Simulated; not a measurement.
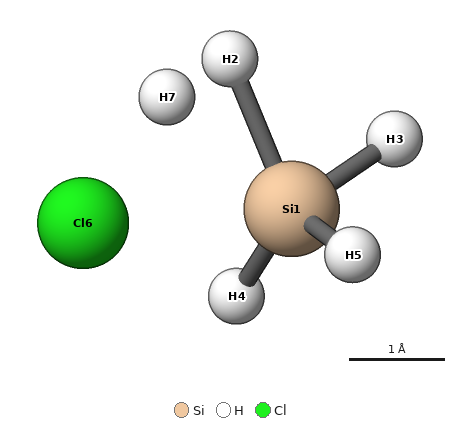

**Figure 1.** The starting structure (ball-and-stick view, seen at a tilt; atoms are numbered from 1 in the order of the input). Bond lengths as drawn: H–Si 1.48 to 1.71 Å.

**Molecular dynamics, with input and output: SiH5Cl (part 1 of 3)**

System: SiH5Cl.
Method: RKS r2SCAN-D4/6-31G*.

It belongs to a series of runs on one base structure; here: dynamics from the highest image of the converged band. Figures and captions count atoms from 1; the log counts them from 0 in places.

### Input
```yaml
crystal:
  periodic: [false, false, false]
  atoms:
    - { symbol: Si, position_ang: [-0.196406, 0.0, -0.046296] }
    - { symbol: H, position_ang: [0.067456, 0.0, 1.642832] }
    - { symbol: H, position_ang: [1.304212, 0.0, -0.02962] }
    - { symbol: H, position_ang: [-0.571776, 1.292324, -0.650634] }
    - { symbol: H, position_ang: [-0.571776, -1.292324, -0.650634] }
    - { symbol: Cl, position_ang: [-2.46669, 0.0, 1.050127] }
    - { symbol: H, position_ang: [-0.823717, 0.0, 1.673426] }
basis:
  gaussian: { orbitals: "6-31G*" }
hamiltonian:
  xc: r2scan
  dispersion: d4
md:
  timestep: 0.5
  n_steps: 200
  ensemble: nve
  temperature: 300.0
  initial_velocities: maxwell_boltzmann
  seed: 9707
```

Launched with:
```bash
dft run input.yaml --threads 1 --pin off --max-ram 2048MiB --backend cpu --events-out ev --progress --plain --runs-dir out
```

### Output
```
Engine: dft, aarch64-unknown-linux-gnu
Functional definition: r2SCAN
  parameter k0 = 0.174
  parameter k1 = 0.065
  parameter a1 = 4.9479
  exchange = r2scan_x(k0 = k0, k1 = k1, a1 = a1)
  correlation = r2scan_c
530 factors; integrals over basis functions are off by at most 8.0e-4 eV
mean field evaluation 1: about -20476.1169 eV, gradient 1.4e1 eV
mean field evaluation 2: about -20475.3186 eV, gradient 2.2e1 eV
mean field evaluation 4: about -20476.7771 eV, gradient 5.9e-1 eV
mean field evaluation 8: about -20476.7705 eV, gradient 8.9e-3 eV
mean field -20476.77049546 eV, -752.5074360546 hartree, gradient 3.0e-5 eV, S^2 0.000000; 0 other end points of the search recorded, 0 dependent functions left out
the calculation of the forces begins
reference -20476.77050362 eV, -752.5074363546 hartree; 18, 18 occupied and 30, 30 virtual orbitals, 530 factors
md step     0: t =     0.00 fs  T =   300.0 K  F+E_penalty+E_count = -20476.79537255 eV  E_kin = 0.193890 eV  conserved = -20476.60148255 eV  (24 SCF iters)
these checks for a lower state are left out or cut short: starts, cluster_reference, orbital_swaps, neighbouring_geometries, increment
530 factors; integrals over basis functions are off by at most 7.9e-4 eV
mean field evaluation 16: about -20476.7761 eV, gradient 2.7e-3 eV
mean field -20476.76809093 eV, -752.5073476899 hartree, gradient 8.4e-6 eV, S^2 0.000000; 0 other end points of the search recorded, 0 dependent functions left out
the calculation of the forces begins
reference -20476.76809910 eV, -752.5073479900 hartree; 18, 18 occupied and 30, 30 virtual orbitals, 530 factors
md step     1: t =     0.50 fs  T =   296.3 K  F+E_penalty+E_count = -20476.79298622 eV  E_kin = 0.191519 eV  conserved = -20476.60146749 eV  (26 SCF iters)
[... from here on the SCF iterations and repeated set-up lines of each step are left out, up to the last step ...]
md step     2: t =     1.00 fs  T =   285.8 K  F+E_penalty+E_count = -20476.78613676 eV  E_kin = 0.184722 eV  conserved = -20476.60141512 eV  (26 SCF iters)
md step     3: t =     1.50 fs  T =   269.7 K  F+E_penalty+E_count = -20476.77566561 eV  E_kin = 0.174332 eV  conserved = -20476.60133397 eV  (26 SCF iters)
md step     4: t =     2.00 fs  T =   250.1 K  F+E_penalty+E_count = -20476.76286918 eV  E_kin = 0.161632 eV  conserved = -20476.60123691 eV  (26 SCF iters)
md step     5: t =     2.50 fs  T =   229.2 K  F+E_penalty+E_count = -20476.74928596 eV  E_kin = 0.148145 eV  conserved = -20476.60114103 eV  (26 SCF iters)
md step     6: t =     3.00 fs  T =   209.5 K  F+E_penalty+E_count = -20476.73643264 eV  E_kin = 0.135370 eV  conserved = -20476.60106276 eV  (26 SCF iters)
md step     7: t =     3.50 fs  T =   192.7 K  F+E_penalty+E_count = -20476.72555012 eV  E_kin = 0.124536 eV  conserved = -20476.60101404 eV  (26 SCF iters)
md step     8: t =     4.00 fs  T =   180.1 K  F+E_penalty+E_count = -20476.71741732 eV  E_kin = 0.116417 eV  conserved = -20476.60099995 eV  (26 SCF iters)
md step     9: t =     4.50 fs  T =   172.1 K  F+E_penalty+E_count = -20476.71227359 eV  E_kin = 0.111257 eV  conserved = -20476.60101696 eV  (26 SCF iters)
md step    10: t =     5.00 fs  T =   168.4 K  F+E_penalty+E_count = -20476.70986551 eV  E_kin = 0.108810 eV  conserved = -20476.60105585 eV  (20 SCF iters)
md step    11: t =     5.50 fs  T =   167.9 K  F+E_penalty+E_count = -20476.70959205 eV  E_kin = 0.108489 eV  conserved = -20476.60110326 eV  (20 SCF iters)
md step    12: t =     6.00 fs  T =   169.5 K  F+E_penalty+E_count = -20476.71070930 eV  E_kin = 0.109563 eV  conserved = -20476.60114676 eV  (21 SCF iters)
md step    13: t =     6.50 fs  T =   172.3 K  F+E_penalty+E_count = -20476.71253525 eV  E_kin = 0.111360 eV  conserved = -20476.60117484 eV  (21 SCF iters)
md step    14: t =     7.00 fs  T =   175.5 K  F+E_penalty+E_count = -20476.71462100 eV  E_kin = 0.113439 eV  conserved = -20476.60118151 eV  (25 SCF iters)
md step    15: t =     7.50 fs  T =   179.0 K  F+E_penalty+E_count = -20476.71685221 eV  E_kin = 0.115687 eV  conserved = -20476.60116517 eV  (25 SCF iters)
md step    16: t =     8.00 fs  T =   183.1 K  F+E_penalty+E_count = -20476.71947913 eV  E_kin = 0.118351 eV  conserved = -20476.60112823 eV  (26 SCF iters)
md step    17: t =     8.50 fs  T =   188.8 K  F+E_penalty+E_count = -20476.72308115 eV  E_kin = 0.122005 eV  conserved = -20476.60107623 eV  (26 SCF iters)
md step    18: t =     9.00 fs  T =   197.2 K  F+E_penalty+E_count = -20476.72848076 eV  E_kin = 0.127464 eV  conserved = -20476.60101651 eV  (26 SCF iters)
md step    19: t =     9.50 fs  T =   209.9 K  F+E_penalty+E_count = -20476.73662783 eV  E_kin = 0.135671 eV  conserved = -20476.60095717 eV  (23 SCF iters)
md step    20: t =    10.00 fs  T =   228.3 K  F+E_penalty+E_count = -20476.74847309 eV  E_kin = 0.147568 eV  conserved = -20476.60090548 eV  (25 SCF iters)
md step    21: t =    10.50 fs  T =   253.7 K  F+E_penalty+E_count = -20476.76485269 eV  E_kin = 0.163985 eV  conserved = -20476.60086729 eV  (25 SCF iters)
md step    22: t =    11.00 fs  T =   287.1 K  F+E_penalty+E_count = -20476.78639539 eV  E_kin = 0.185549 eV  conserved = -20476.60084616 eV  (25 SCF iters)
md step    23: t =    11.50 fs  T =   329.0 K  F+E_penalty+E_count = -20476.81346095 eV  E_kin = 0.212616 eV  conserved = -20476.60084515 eV  (25 SCF iters)
md step    24: t =    12.00 fs  T =   379.4 K  F+E_penalty+E_count = -20476.84610152 eV  E_kin = 0.245236 eV  conserved = -20476.60086570 eV  (25 SCF iters)
md step    25: t =    12.50 fs  T =   438.1 K  F+E_penalty+E_count = -20476.88404300 eV  E_kin = 0.283134 eV  conserved = -20476.60090912 eV  (25 SCF iters)
md step    26: t =    13.00 fs  T =   503.9 K  F+E_penalty+E_count = -20476.92667212 eV  E_kin = 0.325694 eV  conserved = -20476.60097825 eV  (24 SCF iters)
md step    27: t =    13.50 fs  T =   575.5 K  F+E_penalty+E_count = -20476.97301482 eV  E_kin = 0.371938 eV  conserved = -20476.60107633 eV  (24 SCF iters)
md step    28: t =    14.00 fs  T =   650.6 K  F+E_penalty+E_count = -20477.02171439 eV  E_kin = 0.420509 eV  conserved = -20476.60120500 eV  (24 SCF iters)
md step    29: t =    14.50 fs  T =   726.7 K  F+E_penalty+E_count = -20477.07103975 eV  E_kin = 0.469681 eV  conserved = -20476.60135883 eV  (24 SCF iters)
md step    30: t =    15.00 fs  T =   800.7 K  F+E_penalty+E_count = -20477.11899843 eV  E_kin = 0.517481 eV  conserved = -20476.60151792 eV  (24 SCF iters)
md step    31: t =    15.50 fs  T =   869.6 K  F+E_penalty+E_count = -20477.16365562 eV  E_kin = 0.562013 eV  conserved = -20476.60164220 eV  (24 SCF iters)
md step    32: t =    16.00 fs  T =   931.6 K  F+E_penalty+E_count = -20477.20373742 eV  E_kin = 0.602066 eV  conserved = -20476.60167146 eV  (23 SCF iters)
md step    33: t =    16.50 fs  T =   987.0 K  F+E_penalty+E_count = -20477.23947906 eV  E_kin = 0.637930 eV  conserved = -20476.60154901 eV  (24 SCF iters)
md step    34: t =    17.00 fs  T =  1039.9 K  F+E_penalty+E_count = -20477.27337299 eV  E_kin = 0.672107 eV  conserved = -20476.60126611 eV  (23 SCF iters)
md step    35: t =    17.50 fs  T =  1097.4 K  F+E_penalty+E_count = -20477.31016540 eV  E_kin = 0.709259 eV  conserved = -20476.60090643 eV  (23 SCF iters)
md step    36: t =    18.00 fs  T =  1168.0 K  F+E_penalty+E_count = -20477.35549912 eV  E_kin = 0.754853 eV  conserved = -20476.60064599 eV  (23 SCF iters)
md step    37: t =    18.50 fs  T =  1257.4 K  F+E_penalty+E_count = -20477.41330757 eV  E_kin = 0.812646 eV  conserved = -20476.60066129 eV  (23 SCF iters)
md step    38: t =    19.00 fs  T =  1365.1 K  F+E_penalty+E_count = -20477.48328831 eV  E_kin = 0.882284 eV  conserved = -20476.60100405 eV  (23 SCF iters, 3 dispersion substeps)
md step    39: t =    19.50 fs  T =  1483.3 K  F+E_penalty+E_count = -20477.56021276 eV  E_kin = 0.958656 eV  conserved = -20476.60155680 eV  (21 SCF iters, 3 dispersion substeps)
md step    40: t =    20.00 fs  T =  1599.3 K  F+E_penalty+E_count = -20477.63571420 eV  E_kin = 1.033612 eV  conserved = -20476.60210189 eV  (23 SCF iters, 3 dispersion substeps)
md step    41: t =    20.50 fs  T =  1700.5 K  F+E_penalty+E_count = -20477.70151834 eV  E_kin = 1.099063 eV  conserved = -20476.60245499 eV  (23 SCF iters, 3 dispersion substeps)
md step    42: t =    21.00 fs  T =  1778.8 K  F+E_penalty+E_count = -20477.75221731 eV  E_kin = 1.149668 eV  conserved = -20476.60254963 eV  (22 SCF iters, 3 dispersion substeps)
md step    43: t =    21.50 fs  T =  1831.9 K  F+E_penalty+E_count = -20477.78638112 eV  E_kin = 1.183963 eV  conserved = -20476.60241775 eV  (24 SCF iters, 3 dispersion substeps)
md step    44: t =    22.00 fs  T =  1862.9 K  F+E_penalty+E_count = -20477.80613242 eV  E_kin = 1.203989 eV  conserved = -20476.60214373 eV  (24 SCF iters, 3 dispersion substeps)
md step    45: t =    22.50 fs  T =  1878.5 K  F+E_penalty+E_count = -20477.81588643 eV  E_kin = 1.214069 eV  conserved = -20476.60181772 eV  (24 SCF iters, 3 dispersion substeps)
md step    46: t =    23.00 fs  T =  1886.8 K  F+E_penalty+E_count = -20477.82096492 eV  E_kin = 1.219462 eV  conserved = -20476.60150331 eV  (24 SCF iters, 3 dispersion substeps)
md step    47: t =    23.50 fs  T =  1895.8 K  F+E_penalty+E_count = -20477.82652196 eV  E_kin = 1.225270 eV  conserved = -20476.60125219 eV  (24 SCF iters, 3 dispersion substeps)
md step    48: t =    24.00 fs  T =  1911.9 K  F+E_penalty+E_count = -20477.83672563 eV  E_kin = 1.235635 eV  conserved = -20476.60109064 eV  (23 SCF iters, 3 dispersion substeps)
md step    49: t =    24.50 fs  T =  1939.1 K  F+E_penalty+E_count = -20477.85429130 eV  E_kin = 1.253262 eV  conserved = -20476.60102888 eV  (23 SCF iters, 3 dispersion substeps)
md step    50: t =    25.00 fs  T =  1979.3 K  F+E_penalty+E_count = -20477.88028301 eV  E_kin = 1.279211 eV  conserved = -20476.60107237 eV  (23 SCF iters, 3 dispersion substeps)
md step    51: t =    25.50 fs  T =  2031.1 K  F+E_penalty+E_count = -20477.91395298 eV  E_kin = 1.312726 eV  conserved = -20476.60122648 eV  (23 SCF iters, 3 dispersion substeps)
md step    52: t =    26.00 fs  T =  2090.9 K  F+E_penalty+E_count = -20477.95280122 eV  E_kin = 1.351337 eV  conserved = -20476.60146438 eV  (23 SCF iters, 3 dispersion substeps)
md step    53: t =    26.50 fs  T =  2152.5 K  F+E_penalty+E_count = -20477.99290208 eV  E_kin = 1.391150 eV  conserved = -20476.60175181 eV  (23 SCF iters, 3 dispersion substeps)
md step    54: t =    27.00 fs  T =  2208.7 K  F+E_penalty+E_count = -20478.02949934 eV  E_kin = 1.427474 eV  conserved = -20476.60202522 eV  (23 SCF iters, 3 dispersion substeps)
md step    55: t =    27.50 fs  T =  2252.7 K  F+E_penalty+E_count = -20478.05809565 eV  E_kin = 1.455905 eV  conserved = -20476.60219068 eV  (24 SCF iters, 3 dispersion substeps)
md step    56: t =    28.00 fs  T =  2280.1 K  F+E_penalty+E_count = -20478.07580806 eV  E_kin = 1.473651 eV  conserved = -20476.60215691 eV  (23 SCF iters, 3 dispersion substeps)
md step    57: t =    28.50 fs  T =  2291.2 K  F+E_penalty+E_count = -20478.08272666 eV  E_kin = 1.480833 eV  conserved = -20476.60189402 eV  (23 SCF iters, 3 dispersion substeps)
md step    58: t =    29.00 fs  T =  2291.5 K  F+E_penalty+E_count = -20478.08243636 eV  E_kin = 1.480977 eV  conserved = -20476.60145897 eV  (23 SCF iters, 3 dispersion substeps)
md step    59: t =    29.50 fs  T =  2290.0 K  F+E_penalty+E_count = -20478.08104096 eV  E_kin = 1.480011 eV  conserved = -20476.60103006 eV  (23 SCF iters, 3 dispersion substeps)
md step    60: t =    30.00 fs  T =  2295.8 K  F+E_penalty+E_count = -20478.08458187 eV  E_kin = 1.483768 eV  conserved = -20476.60081407 eV  (22 SCF iters, 3 dispersion substeps)
md step    61: t =    30.50 fs  T =  2313.4 K  F+E_penalty+E_count = -20478.09606833 eV  E_kin = 1.495153 eV  conserved = -20476.60091540 eV  (22 SCF iters, 3 dispersion substeps)
md step    62: t =    31.00 fs  T =  2340.6 K  F+E_penalty+E_count = -20478.11399183 eV  E_kin = 1.512731 eV  conserved = -20476.60126066 eV  (22 SCF iters, 3 dispersion substeps)
md step    63: t =    31.50 fs  T =  2370.0 K  F+E_penalty+E_count = -20478.13337112 eV  E_kin = 1.531715 eV  conserved = -20476.60165651 eV  (22 SCF iters, 3 dispersion substeps)
md step    64: t =    32.00 fs  T =  2393.0 K  F+E_penalty+E_count = -20478.14852492 eV  E_kin = 1.546604 eV  conserved = -20476.60192111 eV  (23 SCF iters, 3 dispersion substeps)
md step    65: t =    32.50 fs  T =  2404.1 K  F+E_penalty+E_count = -20478.15572484 eV  E_kin = 1.553748 eV  conserved = -20476.60197674 eV  (23 SCF iters, 3 dispersion substeps)
md step    66: t =    33.00 fs  T =  2402.2 K  F+E_penalty+E_count = -20478.15438916 eV  E_kin = 1.552540 eV  conserved = -20476.60184908 eV  (23 SCF iters, 3 dispersion substeps)
md step    67: t =    33.50 fs  T =  2390.7 K  F+E_penalty+E_count = -20478.14673855 eV  E_kin = 1.545121 eV  conserved = -20476.60161790 eV  (23 SCF iters, 3 dispersion substeps)
md step    68: t =    34.00 fs  T =  2375.4 K  F+E_penalty+E_count = -20478.13660657 eV  E_kin = 1.535239 eV  conserved = -20476.60136747 eV  (23 SCF iters, 3 dispersion substeps)
md step    69: t =    34.50 fs  T =  2362.7 K  F+E_penalty+E_count = -20478.12815449 eV  E_kin = 1.526997 eV  conserved = -20476.60115710 eV  (23 SCF iters, 3 dispersion substeps)
md step    70: t =    35.00 fs  T =  2357.9 K  F+E_penalty+E_count = -20478.12492780 eV  E_kin = 1.523911 eV  conserved = -20476.60101715 eV  (24 SCF iters, 3 dispersion substeps)
md step    71: t =    35.50 fs  T =  2364.8 K  F+E_penalty+E_count = -20478.12934151 eV  E_kin = 1.528385 eV  conserved = -20476.60095637 eV  (24 SCF iters, 3 dispersion substeps)
md step    72: t =    36.00 fs  T =  2385.2 K  F+E_penalty+E_count = -20478.14249797 eV  E_kin = 1.541525 eV  conserved = -20476.60097303 eV  (24 SCF iters, 3 dispersion substeps)
md step    73: t =    36.50 fs  T =  2418.6 K  F+E_penalty+E_count = -20478.16418945 eV  E_kin = 1.563128 eV  conserved = -20476.60106128 eV  (24 SCF iters, 3 dispersion substeps)
md step    74: t =    37.00 fs  T =  2462.9 K  F+E_penalty+E_count = -20478.19298086 eV  E_kin = 1.591767 eV  conserved = -20476.60121377 eV  (23 SCF iters, 3 dispersion substeps)
md step    75: t =    37.50 fs  T =  2514.2 K  F+E_penalty+E_count = -20478.22633383 eV  E_kin = 1.624915 eV  conserved = -20476.60141904 eV  (23 SCF iters, 3 dispersion substeps)
md step    76: t =    38.00 fs  T =  2567.2 K  F+E_penalty+E_count = -20478.26080999 eV  E_kin = 1.659155 eV  conserved = -20476.60165524 eV  (23 SCF iters, 3 dispersion substeps)
md step    77: t =    38.50 fs  T =  2615.8 K  F+E_penalty+E_count = -20478.29245109 eV  E_kin = 1.690570 eV  conserved = -20476.60188131 eV  (24 SCF iters, 3 dispersion substeps)
md step    78: t =    39.00 fs  T =  2654.2 K  F+E_penalty+E_count = -20478.31745021 eV  E_kin = 1.715419 eV  conserved = -20476.60203118 eV  (24 SCF iters, 3 dispersion substeps)
md step    79: t =    39.50 fs  T =  2678.5 K  F+E_penalty+E_count = -20478.33315573 eV  E_kin = 1.731124 eV  conserved = -20476.60203182 eV  (23 SCF iters, 3 dispersion substeps)
md step    80: t =    40.00 fs  T =  2688.2 K  F+E_penalty+E_count = -20478.33919215 eV  E_kin = 1.737361 eV  conserved = -20476.60183112 eV  (23 SCF iters, 3 dispersion substeps)
md step    81: t =    40.50 fs  T =  2687.2 K  F+E_penalty+E_count = -20478.33819605 eV  E_kin = 1.736744 eV  conserved = -20476.60145239 eV  (23 SCF iters, 3 dispersion substeps)
md step    82: t =    41.00 fs  T =  2683.6 K  F+E_penalty+E_count = -20478.33543725 eV  E_kin = 1.734414 eV  conserved = -20476.60102363 eV  (23 SCF iters, 3 dispersion substeps)
md step    83: t =    41.50 fs  T =  2686.3 K  F+E_penalty+E_count = -20478.33692658 eV  E_kin = 1.736184 eV  conserved = -20476.60074252 eV  (23 SCF iters, 3 dispersion substeps)
md step    84: t =    42.00 fs  T =  2701.2 K  F+E_penalty+E_count = -20478.34657149 eV  E_kin = 1.745808 eV  conserved = -20476.60076375 eV  (22 SCF iters, 3 dispersion substeps)
md step    85: t =    42.50 fs  T =  2727.7 K  F+E_penalty+E_count = -20478.36398633 eV  E_kin = 1.762896 eV  conserved = -20476.60108992 eV  (22 SCF iters, 3 dispersion substeps)
md step    86: t =    43.00 fs  T =  2758.6 K  F+E_penalty+E_count = -20478.38446301 eV  E_kin = 1.782895 eV  conserved = -20476.60156796 eV  (22 SCF iters, 3 dispersion substeps)
md step    87: t =    43.50 fs  T =  2783.8 K  F+E_penalty+E_count = -20478.40116471 eV  E_kin = 1.799174 eV  conserved = -20476.60199024 eV  (23 SCF iters, 3 dispersion substeps)
md step    88: t =    44.00 fs  T =  2794.2 K  F+E_penalty+E_count = -20478.40811971 eV  E_kin = 1.805905 eV  conserved = -20476.60221438 eV  (23 SCF iters, 3 dispersion substeps)
md step    89: t =    44.50 fs  T =  2785.3 K  F+E_penalty+E_count = -20478.40233490 eV  E_kin = 1.800130 eV  conserved = -20476.60220484 eV  (23 SCF iters, 3 dispersion substeps)
md step    90: t =    45.00 fs  T =  2757.7 K  F+E_penalty+E_count = -20478.38434289 eV  E_kin = 1.782331 eV  conserved = -20476.60201181 eV  (23 SCF iters, 3 dispersion substeps)
```

The r2SCAN-D4/6-31G* dynamics run behind this (7 atoms in its input) took 6.3 min of wall time on one thread of Arm Neoverse V2, with a peak memory of 0.1 GiB. The host was shared, and the program was a development build.
